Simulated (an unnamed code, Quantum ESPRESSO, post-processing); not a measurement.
# Gate doping of honeycomb AsSb, 1 layer, part 5 of 7

Aim: where the induced charge goes and how the bands change when honeycomb AsSb, 1 layer is doped by a gate.

Quantum ESPRESSO 7.5; plane-wave DFT, PBE, GBRV ultrasoft pseudopotentials; geometry by the unnamed code with PAW datasets.

So far. Step 7 (Ground state: charge -0.0516 e against a gate): The run needed 13 iterations to bring the estimated error under 1e-07 Ry. Step 8 (Density by pp.x): The density integrates to 20.052 electrons, as the 20.05 of the input ask.

## 12. Valence density

g2.rho.in

```
&inputpp
  prefix = 'g2'
  outdir = './out'
  filplot = 'g2.rho.dat'
  plot_num = 0
/
```

Command:

```console
$ OMP_NUM_THREADS=1 mpirun -n 4 pp.x -in g2.rho.in > g2.rho.out
```

This step gave:

| Item | Value |
| --- | --- |
| electrons by integration | 19.95 e |

## 13. Electrostatic potential

The vacuum level is read from the electrostatic potential (plot_num = 11), averaged over planes.

g2.pot.in

```
&inputpp
  prefix = 'g2'
  outdir = './out'
  filplot = 'g2.pot.dat'
  plot_num = 11
/
```

Command:

```console
$ OMP_NUM_THREADS=1 mpirun -n 4 pp.x -in g2.pot.in > g2.pot.out
```

## 14. Band structure: charge 0.0516 e against a gate

g2.bands.in

```
&control
  prefix = 'g2.bands'
  outdir = './out'
  pseudo_dir = './pseudo'
  calculation = 'bands'
  tefield = .true.
  dipfield = .true.
  gate = .true.
/
&system
  ibrav = 0
  nat = 2
  ntyp = 2
  ecutwfc = 40
  ecutrho = 200
  occupations = 'smearing'
  smearing = 'fd'
  degauss = 0.004
  edir = 3
  emaxpos = 0.234599
  eopreg = 0.01
  eamp = 0.0
  zgate = 0.246599
  block = .true.
  block_1 = 0.161565
  block_2 = 0.331633
  block_height = 2.0
  tot_charge = 0.0516
  nbnd = 16
/
&electrons
  conv_thr = 1e-07
  mixing_beta = 0.4
  electron_maxstep = 120
  mixing_mode = 'local-TF'
/
ATOMIC_SPECIES
  Sb  121.7600  sb_pbe_v1.4.uspp.F.UPF
  As  74.9216  as_pbe_v1.uspp.F.UPF
CELL_PARAMETERS angstrom
  3.86416307856047 0.00000000000000 -0.00000000000000
  -1.93208153928023 3.34646339039925 0.00000000000000
  -0.00000000000000 0.00000000000000 23.52000000000000
ATOMIC_POSITIONS crystal
  Sb  0.666666666667 0.333333333333 0.467921245202
  As  0.333333333333 0.666666666667 0.532078754798
K_POINTS crystal_b
4
  0.0000000000 0.0000000000 0.0000000000 14
  0.5000000000 0.0000000000 0.0000000000 14
  0.3333333333 0.3333333333 0.0000000000 14
  0.0000000000 0.0000000000 0.0000000000 1
```

Command:

```console
$ cp -r out/g2.save out/g2.bands.save
$ cp out/g2.xml out/g2.bands.xml
$ OMP_NUM_THREADS=1 mpirun -n 4 pw.x -nk 4 -in g2.bands.in > g2.bands.out
```

What it wrote:

```text
[banner, memory and clock lines left out]
Program PWSCF v.7.5 starts
[citation notice left out]

[...]
Message from routine setup:
[...]
bravais-lattice index     =            0
     lattice parameter (alat)  =       7.3022  a.u.
     unit-cell volume          =    2052.4635 (a.u.)^3
     number of atoms/cell      =            2
     number of atomic types    =            2
     number of electrons       =        19.95
     number of Kohn-Sham states=           16
     kinetic-energy cutoff     =      40.0000  Ry
     charge density cutoff     =     200.0000  Ry
     Exchange-correlation= SLA  PW   PBE  PBE
                           (   1   4   3   4   0   0   0)

[...]
PseudoPot. # 1 for Sb read from file:
     ./pseudo/sb_pbe_v1.4.uspp.F.UPF
     Pseudo is Ultrasoft + core correction, Zval = 15.0
     Generated by new atomic code, or converted to UPF format
     Using radial grid of  891 points,  6 beta functions with:
                l(1) =   0
                l(2) =   0
                l(3) =   1
                l(4) =   1
                l(5) =   2
                l(6) =   2
     Q(r) pseudized with  8 coefficients,  rinner =    1.350   1.350   1.350
                                                       1.350   1.350

     PseudoPot. # 2 for As read from file:
     ./pseudo/as_pbe_v1.uspp.F.UPF
     Pseudo is Ultrasoft + core correction, Zval =  5.0
     Generated by new atomic code, or converted to UPF format
     Using radial grid of  875 points,  6 beta functions with:
                l(1) =   0
                l(2) =   0
                l(3) =   1
                l(4) =   1
                l(5) =   2
                l(6) =   2
     Q(r) pseudized with  8 coefficients,  rinner =    1.300   1.300   1.300
                                                       1.300   1.300

     atomic species   valence    mass     pseudopotential
     Sb               15.00   121.76000     Sb( 1.00)
     As                5.00    74.92160     As( 1.00)

      6 Sym. Ops. (no inversion) found

                                    s                        frac. trans.

      isym =  1     identity

 cryst.   s( 1) = (     1          0          0      )
                  (     0          1          0      )
                  (     0          0          1      )

 cart.    s( 1) = (  1.0000000 -0.0000000  0.0000000 )
                  (  0.0000000  1.0000000  0.0000000 )
                  (  0.0000000  0.0000000  1.0000000 )

      isym =  2     120 deg rotation - cryst. axis [0,0,1]

 cryst.   s( 2) = (     0          1          0      )
                  (    -1         -1          0      )
                  (     0          0          1      )

 cart.    s( 2) = ( -0.5000000 -0.8660254  0.0000000 )
                  (  0.8660254 -0.5000000  0.0000000 )
                  (  0.0000000  0.0000000  1.0000000 )

      isym =  3     120 deg rotation - cryst. axis [0,0,-1]

 cryst.   s( 3) = (    -1         -1          0      )
                  (     1          0          0      )
                  (     0          0          1      )

 cart.    s( 3) = ( -0.5000000  0.8660254  0.0000000 )
                  ( -0.8660254 -0.5000000  0.0000000 )
                  (  0.0000000  0.0000000  1.0000000 )

      isym =  4     inv. 180 deg rotation - cart. axis [1,0,0]

 cryst.   s( 4) = (    -1          0          0      )
                  (     1          1          0      )
                  (     0          0          1      )

 cart.    s( 4) = ( -1.0000000  0.0000000  0.0000000 )
                  (  0.0000000  1.0000000  0.0000000 )
                  (  0.0000000  0.0000000  1.0000000 )

      isym =  5     inv. 180 deg rotation - cryst. axis [0,1,0]

 cryst.   s( 5) = (     1          1          0      )
                  (     0         -1          0      )
                  (     0          0          1      )

 cart.    s( 5) = (  0.5000000  0.8660254  0.0000000 )
                  (  0.8660254 -0.5000000  0.0000000 )
                  (  0.0000000  0.0000000  1.0000000 )

      isym =  6     inv. 180 deg rotation - cryst. axis [1,1,0]

 cryst.   s( 6) = (     0         -1          0      )
                  (    -1          0          0      )
                  (     0          0          1      )

 cart.    s( 6) = (  0.5000000 -0.8660254  0.0000000 )
                  ( -0.8660254 -0.5000000  0.0000000 )
                  (  0.0000000  0.0000000  1.0000000 )

[...]
number of k points=    43  Fermi-Dirac smearing, width (Ry)=  0.0040
[...]
Dense  grid:    98313 G-vectors     FFT dimensions: (  36,  36, 216)

     Smooth grid:    70205 G-vectors     FFT dimensions: (  30,  30, 180)

     Adding charged plate to compensate the charge of the system - add_gatefield
     see PRB 89, 245406 (2014), works only for 2D systems perpendicular to z
                                i.e. 3rd lattice vector is (0,0,c)

        prefactor of the potential in [Ha a.u.]:     0.007021
               position of the gate within cell:     0.24660
         ion-gate + gate-gate contribution to the total energy:     2.255251
                         gate-gate contribution:     0.002684

        Adding potential to prevent charge spilling into region of the gate
        Potential is linearly increased and decreased within the first/last eopreg of block_size
        block_size =  0.17007 in units of unit cell length
        block_height =  2.00000 in Ry

     The potential is recalculated from file :
     ./out/g2.bands.save/charge-density

     negative rho (up, down):  4.410E-04 0.000E+00

     Adding external electric field

     Computed dipole along edir(3) :
        Elec. dipole         -1.3863 Ry au,         -3.5236 Debye
        Ion. dipole          -1.3844 Ry au,         -3.5188 Debye
        Dipole                0.3104 Ry au,          0.7889 Debye
        Dipole field          0.0019 Ry au,

        Potential amp.       -0.1672 Ry
        Total length         44.0019 bohr

     Starting wfcs are   13 randomized atomic wfcs +    3 random wfcs

     Band Structure Calculation
     Davidson diagonalization with overlap

     Computing kpt #:     1  of    11 on this pool

     Computing kpt #:     2  of    11 on this pool

     Computing kpt #:     3  of    11 on this pool

     Computing kpt #:     4  of    11 on this pool

     Computing kpt #:     5  of    11 on this pool

     Computing kpt #:     6  of    11 on this pool

     Computing kpt #:     7  of    11 on this pool

     Computing kpt #:     8  of    11 on this pool

     Computing kpt #:     9  of    11 on this pool

     Computing kpt #:    10  of    11 on this pool

     Computing kpt #:    11  of    11 on this pool

     ethr =  5.01E-10,  avg # of iterations = 66.3

     End of band structure calculation

          k = 0.0000 0.0000 0.0000 (  8819 PWs)   bands (ev):

   -31.6862 -31.6862 -31.6164 -31.6164 -31.5984 -15.5363  -9.8544  -3.6261
    -3.2336  -3.2336  -1.4332   0.1070   0.1070   1.6752   2.1573   2.9536

          k = 0.0357 0.0206 0.0000 (  8825 PWs)   bands (ev):

   -31.6862 -31.6860 -31.6165 -31.6164 -31.5983 -15.5215  -9.8527  -3.6195
    -3.4172  -3.2678  -1.2703   0.0596   0.1411   1.6944   2.1751   2.9714

[...]
```

Read from the output:

* valence top, on the run's zero: -3.234 eV
* conduction bottom, on the run's zero: -1.674 eV
* gap by band count: 1.560 eV

Band numbers count within the set of bands kept for display. Electronic bands along the path, in eV, zero at the Fermi level; # counts the bands kept:

| point | #1 | #2 | #3 | #4 | #5 | #6 | #7 | #8 |
| --- | --- | --- | --- | --- | --- | --- | --- | --- |
| Γ | -6.53 | -0.30 | 0.09 | 0.09 | 1.89 | 3.43 | 3.43 | 5.00 |
| M | -8.03 | -2.98 | -1.55 | -1.27 | 1.92 | 3.14 | 4.24 | 6.07 |
| K | -8.31 | -3.72 | -1.86 | -1.47 | 1.94 | 3.97 | 4.65 | 7.83 |
| Γ | -6.53 | -0.30 | 0.09 | 0.09 | 1.89 | 3.43 | 3.43 | 5.00 |

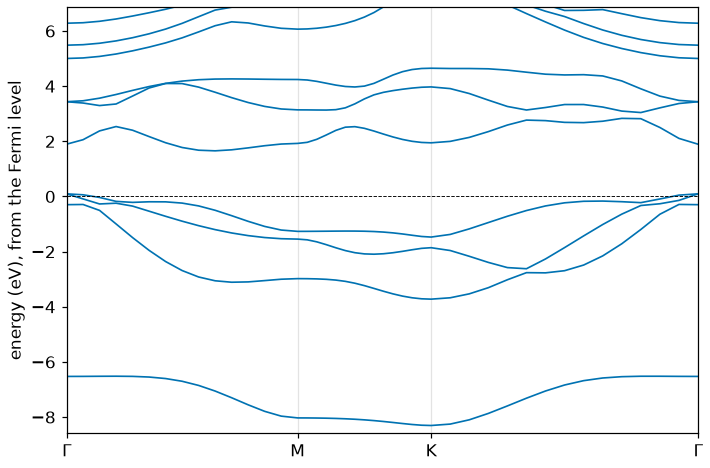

Electronic bands along the path.

An edge by band count lies at the Fermi level or within reach of the smearing, so that band is partly filled.

Along this path the valence top lies at Γ and the conduction bottom between Γ and M.

## 15. Induced charge

Planar mean against z:

| z (Å) | planar mean (e/Å³) |
| --- | --- |
| 4 | -3.0e-8 |
| 6 | -4.7e-6 |
| 8 | -3.8e-4 |
| 10 | -0.00180 |
| 12 | -4.5e-4 |
| 14 | 6.8e-5 |
| 16 | 1.4e-6 |
| 18 | 2.7e-8 |

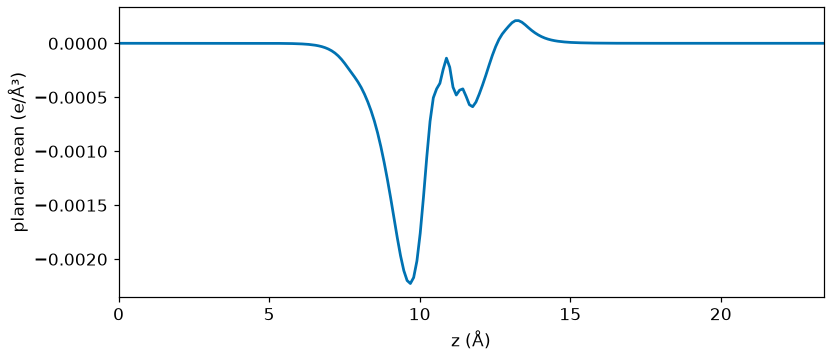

Planar mean against z.

The running integral, electrons below z by z:

| z (Å) | running integral, electrons below z (e/Å²) |
| --- | --- |
| 4 | -1.4e-8 |
| 6 | -2.1e-6 |
| 8 | -2.4e-4 |
| 10 | -0.00304 |
| 12 | -0.00412 |
| 14 | -0.00402 |
| 16 | -0.00399 |
| 18 | -0.00399 |
| 20 | -0.00399 |
| 22 | -0.00399 |

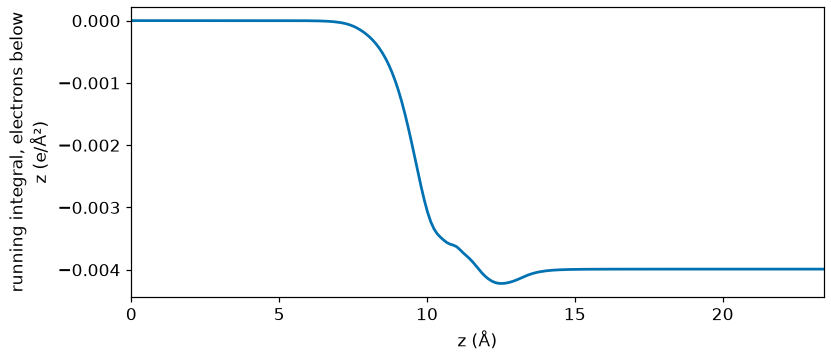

Running integral, electrons below z against z.

## 16. Ground state: charge -0.129 e against a gate

g3.in

```
&control
  prefix = 'g3'
  outdir = './out'
  pseudo_dir = './pseudo'
  calculation = 'scf'
  tprnfor = .true.
  tefield = .true.
  dipfield = .true.
  gate = .true.
/
&system
  ibrav = 0
  nat = 2
  ntyp = 2
  ecutwfc = 40
  ecutrho = 200
  occupations = 'smearing'
  smearing = 'fd'
  degauss = 0.004
  edir = 3
  emaxpos = 0.234599
  eopreg = 0.01
  eamp = 0.0
  zgate = 0.246599
  block = .true.
  block_1 = 0.161565
  block_2 = 0.331633
  block_height = 2.0
  tot_charge = -0.129
  nbnd = 16
/
&electrons
  conv_thr = 1e-07
  mixing_beta = 0.4
  electron_maxstep = 120
  mixing_mode = 'local-TF'
  startingpot = 'file'
/
ATOMIC_SPECIES
  Sb  121.7600  sb_pbe_v1.4.uspp.F.UPF
  As  74.9216  as_pbe_v1.uspp.F.UPF
CELL_PARAMETERS angstrom
  3.86416307856047 0.00000000000000 -0.00000000000000
  -1.93208153928023 3.34646339039925 0.00000000000000
  -0.00000000000000 0.00000000000000 23.52000000000000
ATOMIC_POSITIONS crystal
  Sb  0.666666666667 0.333333333333 0.467921245202
  As  0.333333333333 0.666666666667 0.532078754798
K_POINTS automatic
  12 12 1 0 0 0
```

Command:

```console
$ cp -r out/g2.save out/g3.save
$ OMP_NUM_THREADS=1 mpirun -n 4 pw.x -nk 4 -in g3.in > g3.out
```

What it wrote:

```text
[banner, memory and clock lines left out]
Program PWSCF v.7.5 starts
[...]
Message from routine setup:
[...]
number of electrons       =        20.13
     number of Kohn-Sham states=           16
     kinetic-energy cutoff     =      40.0000  Ry
     charge density cutoff     =     200.0000  Ry
[...]
number of k points=    19  Fermi-Dirac smearing, width (Ry)=  0.0040
[...]
Dense  grid:    98313 G-vectors     FFT dimensions: (  36,  36, 216)
[...]
The initial density is read from file :
[...]
negative rho (up, down):  4.450E-04 0.000E+00
[...]
Starting wfcs are   13 randomized atomic wfcs +    3 random wfcs
[...]
negative rho (up, down):  1.229E-02 0.000E+00
[...]
estimated scf accuracy    <       0.72316023 Ry
[...]
negative rho (up, down):  2.870E-02 0.000E+00
[...]
estimated scf accuracy    <       0.23335597 Ry
[...]
negative rho (up, down):  3.439E-02 0.000E+00
[...]
estimated scf accuracy    <       0.01395663 Ry
[...]
negative rho (up, down):  2.835E-02 0.000E+00
[...]
estimated scf accuracy    <       0.00531325 Ry
[...]
negative rho (up, down):  2.179E-02 0.000E+00
[...]
estimated scf accuracy    <       0.00267551 Ry
[...]
negative rho (up, down):  2.073E-02 0.000E+00
[...]
estimated scf accuracy    <       0.00191025 Ry
[...]
negative rho (up, down):  1.232E-02 0.000E+00
[...]
estimated scf accuracy    <       0.00158720 Ry
[...]
negative rho (up, down):  8.961E-03 0.000E+00
[...]
estimated scf accuracy    <       0.00051644 Ry
[...]
negative rho (up, down):  5.871E-03 0.000E+00
[...]
estimated scf accuracy    <       0.00060862 Ry
[...]
negative rho (up, down):  3.243E-03 0.000E+00
[...]
estimated scf accuracy    <       0.00007318 Ry
[...]
negative rho (up, down):  1.262E-03 0.000E+00
[...]
estimated scf accuracy    <       0.00001558 Ry
[...]
negative rho (up, down):  1.005E-03 0.000E+00
[...]
estimated scf accuracy    <       0.00001693 Ry
[...]
negative rho (up, down):  5.565E-04 0.000E+00
[...]
estimated scf accuracy    <       0.00000194 Ry
[...]
negative rho (up, down):  4.971E-04 0.000E+00
[...]
estimated scf accuracy    <       0.00000098 Ry
[...]
negative rho (up, down):  4.393E-04 0.000E+00
[...]
Total length         44.0019 bohr
[...]
estimated scf accuracy    <       0.00000040 Ry
[...]
negative rho (up, down):  4.247E-04 0.000E+00
[...]
Computed dipole along edir(3) :
[...]
Dipole               -0.9775 Ry au,         -2.4845 Debye
        Dipole field         -0.0060 Ry au,
        Potential amp.        0.5267 Ry
        Total length         44.0019 bohr
[...]
the Fermi energy is    -0.8693 ev
!    total energy              =    -230.39938524 Ry
     estimated scf accuracy    <       0.00000002 Ry
     smearing contrib. (-TS)   =      -0.00061040 Ry
     internal energy E=F+TS    =    -230.39877484 Ry
[...]
one-electron contribution =    -709.63178502 Ry
     hartree contribution      =     359.15614080 Ry
     xc contribution           =     -75.56601082 Ry
     ewald contribution        =     201.22819407 Ry
     electric field correction =       0.00584982 Ry
     gate field correction     =      -5.59116368 Ry
     convergence has been achieved in  16 iterations
     negative rho (up, down):  4.247E-04 0.000E+00
[...]
Total force =     0.003531     Total SCF correction =     0.000130
[...]
```

Read from the output:

* Fermi energy: -0.8693 eV

## 17. Density by pp.x

g3.rho.in

```
&inputpp
  prefix = 'g3'
  outdir = './out'
  filplot = 'g3.rho.dat'
  plot_num = 0
/
```

Command:

```console
$ OMP_NUM_THREADS=1 mpirun -n 4 pp.x -in g3.rho.in > g3.rho.out
```

Read from the output:

- electrons by integration: 20.13 e

## 18. Electrostatic potential

g3.pot.in

```
&inputpp
  prefix = 'g3'
  outdir = './out'
  filplot = 'g3.pot.dat'
  plot_num = 11
/
```

Command:

```console
$ OMP_NUM_THREADS=1 mpirun -n 4 pp.x -in g3.pot.in > g3.pot.out
```

Each curve counts from the Fermi level of its own run.

The potential energy (4.0×10¹³ electrons per cm²) oscillates, so the rows of the table below give means over windows of 2.5 Å about each position, cut where the curve ends. Its maxima inside the range that stand out by 2 % of the span (Å: eV): 5.3: 31.1, 7.5: 29.1, 12.5: 21.8. Its minima: 5.8: 27.8, 11.0: -13.0, 13.2: -0.831.

The runs together. Table of potential energy by z; means over each step:

| z (Å) | 4.0×10¹³ electrons per cm² (eV) | 4.0×10¹³ holes per cm² (eV) | 1.00×10¹⁴ electrons per cm² (eV) |
| --- | --- | --- | --- |
| 0.0 | 3.89 | 5.47 | 3.86 |
| 2.5 | 3.90 | 5.48 | 3.87 |
| 5.0 | 28.5 | 31.4 | 27.5 |
| 7.5 | 17.4 | 22.1 | 15.3 |
| 10.0 | -3.13 | -1.20 | -3.37 |
| 12.5 | 3.40 | 4.93 | 3.37 |
| 15.0 | 3.71 | 5.29 | 3.68 |
| 17.5 | 3.89 | 5.47 | 3.86 |
| 20.0 | 3.89 | 5.47 | 3.86 |
| 22.5 | 3.89 | 5.47 | 3.86 |

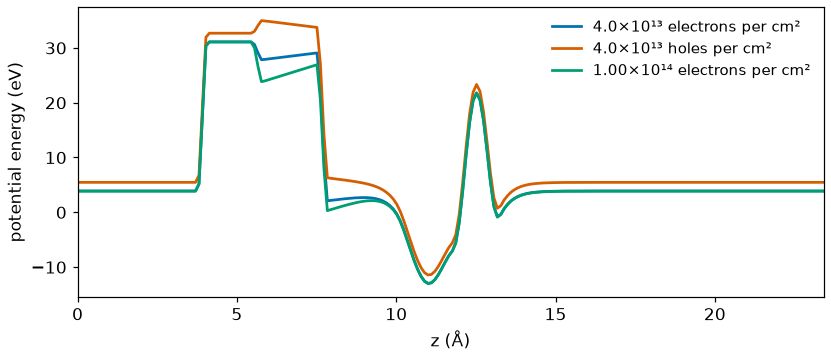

Potential energy against z.

(Continued in part 6 of 7.)

[Logs are printed without paths, hosts, clocks, repeated set-up lines and the standing remarks that a program may print on its own settings, such as how far it seeks lower states.]

[Hosts, paths, dates, database ids (printed as entryN), source tags and the programs' standing remarks are cut or masked in the printed files.]

[Maps of the electrostatic potential energy from the unnamed code leave out the sawtooth potential of an applied field or a dipole correction, so their vacuum need not be flat; planar profiles and work functions include it.]
